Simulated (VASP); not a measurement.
# H14SO6: molecular dynamics (part 1 of 5)

- system: H14SO6 (disordered cell, 21 atoms in the cell)
- method: Kohn-Sham DFT of a periodic cell, PBE with D3(BJ), VASP PAW PBE potentials, recommended, no spin polarisation (VASP 6.6.1)

It belongs to a series of runs on one base structure; here: dynamics from the start.

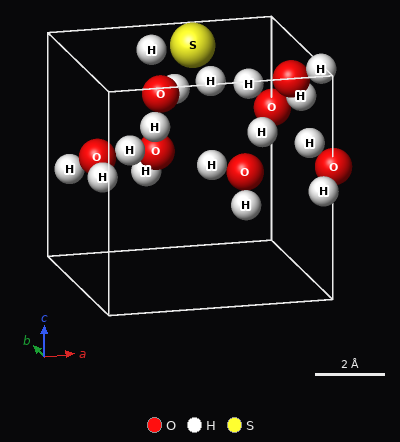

The structure as given in the input (spheres-only view of the cell of the calculation, seen slightly off an axis).

INCAR
```
PREC     = Accurate       # precision mode
ENCUT    = 520            # plane-wave cutoff, eV
EDIFF    = 1E-5           # SCF threshold, eV
ISMEAR   = -1             # smearing method
SIGMA    = 0.02           # smearing width, eV
LREAL    = Auto         
LASPH    = True           # aspherical terms in the spheres
NELM     = 100            # most SCF steps
ALGO     = Fast           # electronic algorithm
ISIF     = 2              # what is computed and relaxed
LWAVE    = False          # write WAVECAR
LCHARG   = False          # write CHGCAR
GGA      = PE             # functional
IVDW     = 12             # dispersion correction
NBANDS   = 44             # bands
IBRION   = 0              # ionic algorithm
NSW      = 40             # ionic steps
POTIM    = 0.5            # step
TEBEG    = 350.0        
TEEND    = 350.0        
ISYM     = 0            
NELMIN   = 4            
RANDOM_SEED= 115347 0 0   
MDALGO   = 3            
LANGEVIN_GAMMA= 20 20 20
```

KPOINTS
```
regular mesh
0
Gamma
  1 1 1
```

POSCAR
```
H14SO6
1.0
    6.7824230000      0.0000000000      0.0000000000
    0.0000000000      6.7824230000      0.0000000000
    0.0000000000      0.0000000000      6.7824230000
O H S
6 14 1
Direct
    0.9005177600      0.3106581300      0.9112672300
    0.4684172100      0.9413966200      0.4515067700
    1.0178286500      1.0503851600      0.5790781000
    0.8124672200      0.7427782800      0.3866531600
    0.0798786200      0.4782729600      0.5749116200
    0.2546723100      0.0851212400      0.9501333000
    0.9669258900      0.3931886200      0.8087456800
    1.0145120900      0.2390691200      0.9671156100
    0.4485935100      1.0303231600      0.3401255900
    0.3374284100      0.8879989400      0.4787073400
    0.9234503200      1.0942431900      0.6802263400
    0.9460090600      0.9499344100      0.5002629800
    0.6775556000      0.7921042500      0.4144664600
    0.8031815400      0.6937839400      0.2517140800
   -0.0236191500      0.5561359100      0.5097722700
    0.0665256500      0.3448929600      0.5217321200
    0.2202649100      0.0485659400      0.8144884700
    0.3475690600      0.1959679000      0.9363853900
    0.3662964700      0.6421958900      0.9918130700
    0.6049270400      0.5485970700      0.8595798400
    0.5152780400      0.5151770200      1.0346141000
```

Command:
```bash
cat potpaw_PBE.64/O/POTCAR potpaw_PBE.64/H/POTCAR potpaw_PBE.64/S/POTCAR > POTCAR
mpirun -np 1 vasp_gam > vasp.out
```

OSZICAR
```
N       E                     dE             d eps       ncg     rms          rms(c)
DAV:   1     0.490208805808E+03    0.49021E+03   -0.27865E+04    88   0.112E+03
DAV:   2    -0.483500077799E+02   -0.53856E+03   -0.51245E+03   124   0.268E+02
DAV:   3    -0.107591484325E+03   -0.59241E+02   -0.58853E+02   100   0.991E+01
DAV:   4    -0.108690864264E+03   -0.10994E+01   -0.10971E+01   112   0.151E+01
DAV:   5    -0.108709159989E+03   -0.18296E-01   -0.18285E-01   112   0.187E+00    0.213E+01
RMM:   6    -0.991343481233E+02    0.95748E+01   -0.28035E+01    88   0.204E+01    0.940E+00
RMM:   7    -0.989704421221E+02    0.16391E+00   -0.32491E+00    88   0.640E+00    0.581E+00
RMM:   8    -0.988279331495E+02    0.14251E+00   -0.60125E-01    88   0.378E+00    0.764E-01
RMM:   9    -0.988207205241E+02    0.72126E-02   -0.11739E-01    88   0.118E+00    0.371E-01
RMM:  10    -0.988280677564E+02   -0.73472E-02   -0.61003E-02    88   0.879E-01    0.360E-01
RMM:  11    -0.988258664933E+02    0.22013E-02   -0.10075E-02    88   0.387E-01    0.994E-02
RMM:  12    -0.988260954457E+02   -0.22895E-03   -0.42257E-03    88   0.261E-01    0.584E-02
RMM:  13    -0.988260712875E+02    0.24158E-04   -0.10418E-03    93   0.970E-02    0.132E-02
RMM:  14    -0.988260788075E+02   -0.75200E-05   -0.88468E-05    79   0.354E-02
      1 T=   354. E= -.98447830E+02 F= -.99407473E+02 E0= -.99407473E+02  EK= 0.95964E+00 SP= 0.00E+00 SK= 0.00E+00
       N       E                     dE             d eps       ncg     rms          rms(c)
DAV:   1    -0.988150255538E+02    0.11046E-01   -0.13649E+00   104   0.599E+00    0.466E-01
RMM:   2    -0.988181291946E+02   -0.31036E-02   -0.32656E-02    88   0.870E-01    0.226E-01
RMM:   3    -0.988183171316E+02   -0.18794E-03   -0.30656E-03    88   0.282E-01    0.115E-01
RMM:   4    -0.988184160703E+02   -0.98939E-04   -0.84670E-04    88   0.141E-01    0.381E-02
RMM:   5    -0.988184206800E+02   -0.46096E-05   -0.15301E-04    88   0.573E-02    0.141E-02
RMM:   6    -0.988184213600E+02   -0.68001E-06   -0.34101E-05    70   0.242E-02
      2 T=   354. E= -.98437806E+02 F= -.99399822E+02 E0= -.99399822E+02  EK= 0.96202E+00 SP= 0.00E+00 SK= 0.00E+00
       N       E                     dE             d eps       ncg     rms          rms(c)
DAV:   1    -0.987757827983E+02    0.42638E-01   -0.31375E-02   112   0.163E+00    0.113E-01
RMM:   2    -0.987767899979E+02   -0.10072E-02   -0.11085E-02    88   0.517E-01    0.454E-02
RMM:   3    -0.987768525427E+02   -0.62545E-04   -0.78304E-04    88   0.141E-01    0.355E-02
RMM:   4    -0.987768579633E+02   -0.54206E-05   -0.14410E-04    88   0.543E-02    0.167E-02
RMM:   5    -0.987768608554E+02   -0.28921E-05   -0.31273E-05    67   0.239E-02
      3 T=   347. E= -.98416297E+02 F= -.99358297E+02 E0= -.99358297E+02  EK= 0.94200E+00 SP= 0.00E+00 SK= 0.00E+00
       N       E                     dE             d eps       ncg     rms          rms(c)
DAV:   1    -0.987071965409E+02    0.69661E-01   -0.23043E-02   104   0.158E+00    0.103E-01
RMM:   2    -0.987081100377E+02   -0.91350E-03   -0.95993E-03    88   0.502E-01    0.479E-02
RMM:   3    -0.987081563983E+02   -0.46361E-04   -0.58795E-04    88   0.133E-01    0.465E-02
RMM:   4    -0.987081532123E+02    0.31860E-05   -0.10604E-04    88   0.505E-02    0.241E-02
RMM:   5    -0.987081545412E+02   -0.13289E-05   -0.20139E-05    65   0.215E-02
      4 T=   336. E= -.98376425E+02 F= -.99289638E+02 E0= -.99289638E+02  EK= 0.91321E+00 SP= 0.00E+00 SK= 0.00E+00
       N       E                     dE             d eps       ncg     rms          rms(c)
DAV:   1    -0.986295006003E+02    0.78653E-01   -0.37885E-02   100   0.162E+00    0.138E-01
RMM:   2    -0.986303403015E+02   -0.83970E-03   -0.93145E-03    88   0.493E-01    0.569E-02
RMM:   3    -0.986303696256E+02   -0.29324E-04   -0.55920E-04    88   0.131E-01    0.482E-02
RMM:   4    -0.986303650103E+02    0.46153E-05   -0.11591E-04    88   0.534E-02    0.213E-02
RMM:   5    -0.986303658597E+02   -0.84946E-06   -0.17552E-05    63   0.207E-02
      5 T=   309. E= -.98373965E+02 F= -.99211888E+02 E0= -.99211888E+02  EK= 0.83792E+00 SP= 0.00E+00 SK= 0.00E+00
       N       E                     dE             d eps       ncg     rms          rms(c)
DAV:   1    -0.985638242841E+02    0.66541E-01   -0.25908E-02   112   0.137E+00    0.833E-02
RMM:   2    -0.985644053404E+02   -0.58106E-03   -0.65540E-03    88   0.412E-01    0.400E-02
RMM:   3    -0.985644394663E+02   -0.34126E-04   -0.40550E-04    88   0.112E-01    0.313E-02
RMM:   4    -0.985644383567E+02    0.11096E-05   -0.77239E-05    87   0.427E-02
      6 T=   286. E= -.98369482E+02 F= -.99145986E+02 E0= -.99145986E+02  EK= 0.77650E+00 SP= 0.00E+00 SK= 0.00E+00
       N       E                     dE             d eps       ncg     rms          rms(c)
DAV:   1    -0.985202786639E+02    0.44161E-01   -0.48097E-02   108   0.151E+00    0.982E-02
RMM:   2    -0.985207928786E+02   -0.51421E-03   -0.63127E-03    88   0.407E-01    0.510E-02
RMM:   3    -0.985208320954E+02   -0.39217E-04   -0.43968E-04    88   0.113E-01    0.418E-02
RMM:   4    -0.985208350301E+02   -0.29347E-05   -0.72855E-05    87   0.425E-02
      7 T=   276. E= -.98353591E+02 F= -.99102360E+02 E0= -.99102360E+02  EK= 0.74877E+00 SP= 0.00E+00 SK= 0.00E+00
       N       E                     dE             d eps       ncg     rms          rms(c)
DAV:   1    -0.985103543241E+02    0.10478E-01   -0.52664E-02    92   0.158E+00    0.135E-01
RMM:   2    -0.985109569847E+02   -0.60266E-03   -0.67376E-03    88   0.412E-01    0.571E-02
RMM:   3    -0.985109977634E+02   -0.40779E-04   -0.48250E-04    88   0.117E-01    0.403E-02
RMM:   4    -0.985110019453E+02   -0.41819E-05   -0.80812E-05    88   0.448E-02
      8 T=   272. E= -.98355308E+02 F= -.99092484E+02 E0= -.99092484E+02  EK= 0.73718E+00 SP= 0.00E+00 SK= 0.00E+00
       N       E                     dE             d eps       ncg     rms          rms(c)
DAV:   1    -0.985171494716E+02   -0.61517E-02   -0.26187E-02   112   0.142E+00    0.107E-01
RMM:   2    -0.985178373994E+02   -0.68793E-03   -0.74387E-03    88   0.420E-01    0.535E-02
RMM:   3    -0.985178727415E+02   -0.35342E-04   -0.49438E-04    88   0.118E-01    0.456E-02
RMM:   4    -0.985178678714E+02    0.48701E-05   -0.84350E-05    88   0.457E-02
      9 T=   272. E= -.98360549E+02 F= -.99099309E+02 E0= -.99099309E+02  EK= 0.73876E+00 SP= 0.00E+00 SK= 0.00E+00
       N       E                     dE             d eps       ncg     rms          rms(c)
DAV:   1    -0.985269059706E+02   -0.90332E-02   -0.35256E-02   108   0.158E+00    0.108E-01
RMM:   2    -0.985277405311E+02   -0.83456E-03   -0.87590E-03    88   0.468E-01    0.571E-02
RMM:   3    -0.985277636337E+02   -0.23103E-04   -0.53969E-04    88   0.128E-01    0.474E-02
RMM:   4    -0.985277527859E+02    0.10848E-04   -0.11928E-04    88   0.541E-02    0.198E-02
RMM:   5    -0.985277525098E+02    0.27616E-06   -0.16352E-05    60   0.204E-02
     10 T=   269. E= -.98377776E+02 F= -.99109165E+02 E0= -.99109165E+02  EK= 0.73139E+00 SP= 0.00E+00 SK= 0.00E+00
       N       E                     dE             d eps       ncg     rms          rms(c)
DAV:   1    -0.985216601809E+02    0.60926E-02   -0.31240E-02   104   0.155E+00    0.134E-01
RMM:   2    -0.985225252653E+02   -0.86508E-03   -0.92952E-03    88   0.478E-01    0.553E-02
RMM:   3    -0.985225558129E+02   -0.30548E-04   -0.57436E-04    88   0.133E-01    0.429E-02
RMM:   4    -0.985225516232E+02    0.41897E-05   -0.10435E-04    88   0.525E-02    0.199E-02
RMM:   5    -0.985225526145E+02   -0.99133E-06   -0.15802E-05    60   0.203E-02
     11 T=   261. E= -.98396166E+02 F= -.99103990E+02 E0= -.99103990E+02  EK= 0.70782E+00 SP= 0.00E+00 SK= 0.00E+00
       N       E                     dE             d eps       ncg     rms          rms(c)
DAV:   1    -0.984941900428E+02    0.28362E-01   -0.32399E-02    92   0.153E+00    0.109E-01
RMM:   2    -0.984950840272E+02   -0.89398E-03   -0.94250E-03    88   0.481E-01    0.556E-02
RMM:   3    -0.984951202931E+02   -0.36266E-04   -0.57851E-04    88   0.133E-01    0.473E-02
RMM:   4    -0.984951145881E+02    0.57050E-05   -0.11863E-04    88   0.557E-02    0.189E-02
RMM:   5    -0.984951152860E+02   -0.69793E-06   -0.15744E-05    60   0.208E-02
     12 T=   247. E= -.98405523E+02 F= -.99076582E+02 E0= -.99076582E+02  EK= 0.67106E+00 SP= 0.00E+00 SK= 0.00E+00
       N       E                     dE             d eps       ncg     rms          rms(c)
DAV:   1    -0.984533134435E+02    0.41801E-01   -0.35745E-02   112   0.152E+00    0.148E-01
RMM:   2    -0.984540305164E+02   -0.71707E-03   -0.82861E-03    88   0.456E-01    0.499E-02
RMM:   3    -0.984540725260E+02   -0.42010E-04   -0.53681E-04    88   0.126E-01    0.427E-02
RMM:   4    -0.984540667830E+02    0.57430E-05   -0.87800E-05    88   0.484E-02
     13 T=   233. E= -.98404321E+02 F= -.99035596E+02 E0= -.99035596E+02  EK= 0.63128E+00 SP= 0.00E+00 SK= 0.00E+00
       N       E                     dE             d eps       ncg     rms          rms(c)
DAV:   1    -0.984068507620E+02    0.47222E-01   -0.32837E-02   112   0.138E+00    0.129E-01
RMM:   2    -0.984073711191E+02   -0.52036E-03   -0.66656E-03    88   0.403E-01    0.458E-02
RMM:   3    -0.984074119951E+02   -0.40876E-04   -0.45512E-04    88   0.115E-01    0.427E-02
RMM:   4    -0.984074086262E+02    0.33689E-05   -0.75076E-05    87   0.439E-02
     14 T=   219. E= -.98395537E+02 F= -.98989016E+02 E0= -.98989016E+02  EK= 0.59348E+00 SP= 0.00E+00 SK= 0.00E+00
       N       E                     dE             d eps       ncg     rms          rms(c)
DAV:   1    -0.983820144713E+02    0.25398E-01   -0.44620E-02    96   0.140E+00    0.146E-01
RMM:   2    -0.983824015969E+02   -0.38713E-03   -0.54860E-03    88   0.373E-01    0.515E-02
RMM:   3    -0.983824286461E+02   -0.27049E-04   -0.39533E-04    88   0.105E-01    0.421E-02
RMM:   4    -0.983824278552E+02    0.79084E-06   -0.70725E-05    87   0.411E-02
     15 T=   210. E= -.98393386E+02 F= -.98964138E+02 E0= -.98964138E+02  EK= 0.57075E+00 SP= 0.00E+00 SK= 0.00E+00
       N       E                     dE             d eps       ncg     rms          rms(c)
DAV:   1    -0.983813635463E+02    0.10651E-02   -0.38939E-02   112   0.134E+00    0.120E-01
RMM:   2    -0.983817953135E+02   -0.43177E-03   -0.48368E-03    88   0.351E-01    0.497E-02
RMM:   3    -0.983818197852E+02   -0.24472E-04   -0.34603E-04    88   0.997E-02    0.411E-02
RMM:   4    -0.983818208284E+02   -0.10432E-05   -0.62073E-05    85   0.395E-02
     16 T=   206. E= -.98403469E+02 F= -.98963628E+02 E0= -.98963628E+02  EK= 0.56016E+00 SP= 0.00E+00 SK= 0.00E+00
       N       E                     dE             d eps       ncg     rms          rms(c)
DAV:   1    -0.983966143797E+02   -0.14795E-01   -0.36526E-02   112   0.134E+00    0.114E-01
RMM:   2    -0.983970502193E+02   -0.43584E-03   -0.47753E-03    88   0.352E-01    0.390E-02
RMM:   3    -0.983970747545E+02   -0.24535E-04   -0.31913E-04    88   0.980E-02    0.300E-02
RMM:   4    -0.983970752269E+02   -0.47240E-06   -0.52070E-05    86   0.368E-02
     17 T=   209. E= -.98412584E+02 F= -.98978978E+02 E0= -.98978978E+02  EK= 0.56639E+00 SP= 0.00E+00 SK= 0.00E+00
       N       E                     dE             d eps       ncg     rms          rms(c)
DAV:   1    -0.984235580411E+02   -0.26483E-01   -0.38092E-02   112   0.142E+00    0.112E-01
RMM:   2    -0.984240988302E+02   -0.54079E-03   -0.62935E-03    88   0.393E-01    0.551E-02
RMM:   3    -0.984241213267E+02   -0.22496E-04   -0.43546E-04    88   0.112E-01    0.488E-02
RMM:   4    -0.984241204613E+02    0.86535E-06   -0.78092E-05    86   0.439E-02
     18 T=   224. E= -.98398285E+02 F= -.99006136E+02 E0= -.99006136E+02  EK= 0.60785E+00 SP= 0.00E+00 SK= 0.00E+00
       N       E                     dE             d eps       ncg     rms          rms(c)
DAV:   1    -0.984495080149E+02   -0.25387E-01   -0.39238E-02   112   0.152E+00    0.118E-01
RMM:   2    -0.984501747218E+02   -0.66671E-03   -0.73489E-03    88   0.430E-01    0.599E-02
RMM:   3    -0.984502070941E+02   -0.32372E-04   -0.48804E-04    88   0.120E-01    0.525E-02
RMM:   4    -0.984502057679E+02    0.13261E-05   -0.87068E-05    87   0.469E-02
     19 T=   246. E= -.98365887E+02 F= -.99032320E+02 E0= -.99032320E+02  EK= 0.66643E+00 SP= 0.00E+00 SK= 0.00E+00
       N       E                     dE             d eps       ncg     rms          rms(c)
DAV:   1    -0.984565967007E+02   -0.63896E-02   -0.24470E-02    96   0.144E+00    0.102E-01
RMM:   2    -0.984572164595E+02   -0.61976E-03   -0.68236E-03    88   0.415E-01    0.408E-02
RMM:   3    -0.984572523759E+02   -0.35916E-04   -0.43151E-04    88   0.115E-01    0.366E-02
RMM:   4    -0.984572513098E+02    0.10661E-05   -0.66237E-05    86   0.416E-02
     20 T=   264. E= -.98323906E+02 F= -.99039437E+02 E0= -.99039437E+02  EK= 0.71553E+00 SP= 0.00E+00 SK= 0.00E+00
       N       E                     dE             d eps       ncg     rms          rms(c)
DAV:   1    -0.984381858155E+02    0.19067E-01   -0.34834E-02    96   0.154E+00    0.100E-01
RMM:   2    -0.984390052991E+02   -0.81948E-03   -0.87839E-03    88   0.468E-01    0.558E-02
RMM:   3    -0.984390227914E+02   -0.17492E-04   -0.52601E-04    88   0.127E-01    0.448E-02
RMM:   4    -0.984390186519E+02    0.41395E-05   -0.10526E-04    87   0.505E-02    0.221E-02
RMM:   5    -0.984390196046E+02   -0.95266E-06   -0.17324E-05    61   0.203E-02
     21 T=   270. E= -.98287492E+02 F= -.99021310E+02 E0= -.99021310E+02  EK= 0.73382E+00 SP= 0.00E+00 SK= 0.00E+00
       N       E                     dE             d eps       ncg     rms          rms(c)
DAV:   1    -0.983971286118E+02    0.41890E-01   -0.27976E-02   112   0.147E+00    0.118E-01
RMM:   2    -0.983978557862E+02   -0.72717E-03   -0.78566E-03    88   0.450E-01    0.455E-02
RMM:   3    -0.983978943600E+02   -0.38574E-04   -0.49684E-04    88   0.124E-01    0.353E-02
RMM:   4    -0.983978948620E+02   -0.50203E-06   -0.81194E-05    88   0.466E-02
     22 T=   253. E= -.98294486E+02 F= -.98980276E+02 E0= -.98980276E+02  EK= 0.68579E+00 SP= 0.00E+00 SK= 0.00E+00
       N       E                     dE             d eps       ncg     rms          rms(c)
DAV:   1    -0.983544753128E+02    0.43419E-01   -0.32193E-02   112   0.144E+00    0.907E-02
RMM:   2    -0.983551401679E+02   -0.66486E-03   -0.71348E-03    88   0.425E-01    0.481E-02
RMM:   3    -0.983551777903E+02   -0.37622E-04   -0.45455E-04    88   0.118E-01    0.442E-02
RMM:   4    -0.983551759349E+02    0.18554E-05   -0.76831E-05    88   0.451E-02
     23 T=   242. E= -.98280757E+02 F= -.98937598E+02 E0= -.98937598E+02  EK= 0.65684E+00 SP= 0.00E+00 SK= 0.00E+00
       N       E                     dE             d eps       ncg     rms          rms(c)
DAV:   1    -0.983170201550E+02    0.38158E-01   -0.41110E-02   104   0.148E+00    0.134E-01
RMM:   2    -0.983176612290E+02   -0.64107E-03   -0.70752E-03    88   0.425E-01    0.565E-02
RMM:   3    -0.983176886382E+02   -0.27409E-04   -0.47059E-04    88   0.118E-01    0.418E-02
RMM:   4    -0.983176905111E+02   -0.18729E-05   -0.77017E-05    86   0.450E-02
     24 T=   236. E= -.98259804E+02 F= -.98900129E+02 E0= -.98900129E+02  EK= 0.64033E+00 SP= 0.00E+00 SK= 0.00E+00
       N       E                     dE             d eps       ncg     rms          rms(c)
DAV:   1    -0.982923079802E+02    0.25381E-01   -0.43862E-02   112   0.150E+00    0.121E-01
RMM:   2    -0.982929307243E+02   -0.62274E-03   -0.66945E-03    88   0.406E-01    0.547E-02
RMM:   3    -0.982929653899E+02   -0.34666E-04   -0.45386E-04    88   0.116E-01    0.400E-02
RMM:   4    -0.982929626000E+02    0.27899E-05   -0.76961E-05    87   0.448E-02
     25 T=   226. E= -.98261413E+02 F= -.98875379E+02 E0= -.98875379E+02  EK= 0.61397E+00 SP= 0.00E+00 SK= 0.00E+00
       N       E                     dE             d eps       ncg     rms          rms(c)
DAV:   1    -0.982891008322E+02    0.38646E-02   -0.44382E-02   112   0.152E+00    0.137E-01
RMM:   2    -0.982897646614E+02   -0.66383E-03   -0.72080E-03    88   0.420E-01    0.578E-02
RMM:   3    -0.982897927600E+02   -0.28099E-04   -0.48666E-04    88   0.120E-01    0.461E-02
RMM:   4    -0.982897906658E+02    0.20942E-05   -0.95606E-05    87   0.497E-02
     26 T=   224. E= -.98263808E+02 F= -.98872148E+02 E0= -.98872148E+02  EK= 0.60834E+00 SP= 0.00E+00 SK= 0.00E+00
       N       E                     dE             d eps       ncg     rms          rms(c)
DAV:   1    -0.982948403274E+02   -0.50476E-02   -0.26218E-02   112   0.137E+00    0.968E-02
```

Timing: the PBE+D3(BJ) dynamics run behind this (21 atoms in its input) took 6.2 min of wall time on one MPI rank of Intel Xeon Platinum 8488C (Sapphire Rapids). The host was shared, so the time is rough.
